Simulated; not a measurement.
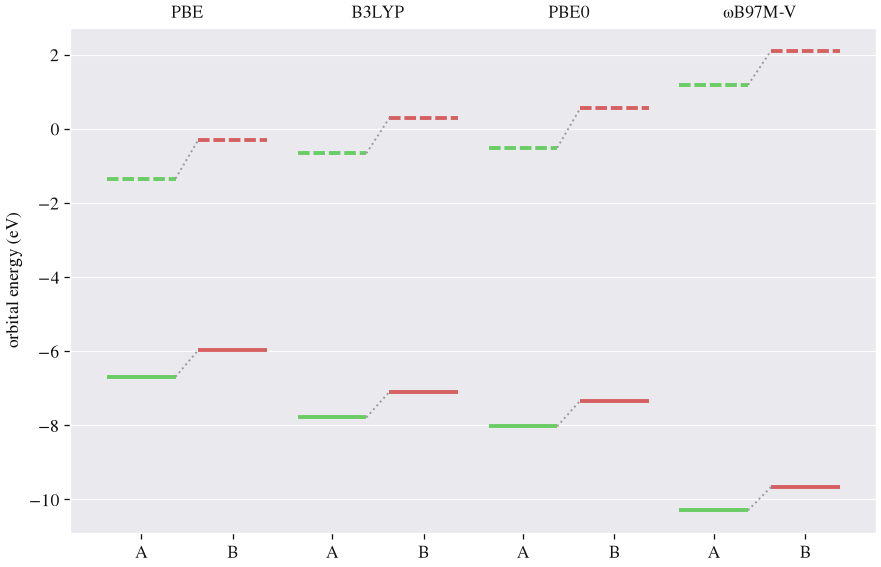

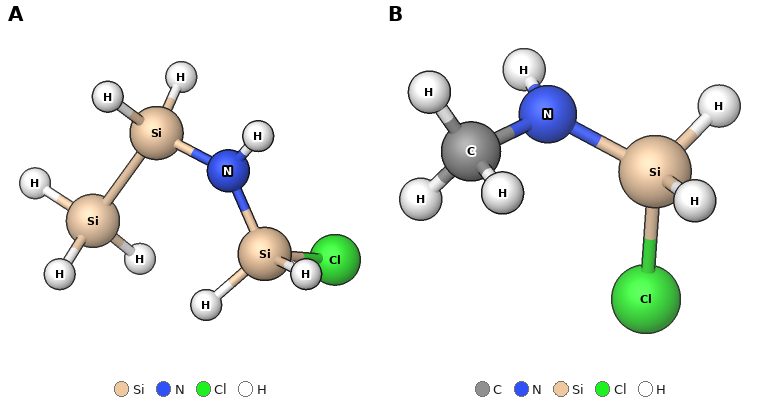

One change: A, Si₃NH₈Cl (SMILES [SiH3][SiH2]N[SiH2]Cl), becomes B, CH₆ClNSi (SMILES CN[SiH2]Cl). Si₂H₅ on N is replaced by CH₃. HOMO (solid) and LUMO (dashed) computed in def2-TZVPP at PBE0-D4/def2-TZVP geometries, both minima by their frequencies, gas phase. Empty levels above zero depend strongly on the basis.

What does the change do to HOMO and LUMO?

PBE: the HOMO rises by 0.72 eV, the LUMO rises by 1.05 eV, and the separation goes from 5.35 to 5.67 eV. B3LYP: the HOMO rises by 0.69 eV, the LUMO rises by 0.95 eV, and the separation goes from 7.12 to 7.39 eV. PBE0: the HOMO rises by 0.69 eV, the LUMO rises by 1.06 eV, and the separation goes from 7.51 to 7.88 eV. ωB97M-V: the HOMO rises by 0.63 eV, the LUMO rises by 0.92 eV, and the separation goes from 11.47 to 11.77 eV.

Do the functionals agree on the effect?

They agree on the direction for both levels; the HOMO shift lies between 0.63 and 0.72 eV and the LUMO shift between 0.92 and 1.06 eV, while the separations themselves differ by up to 6.1 eV between functionals.

Note: one conformer of each flexible molecule.
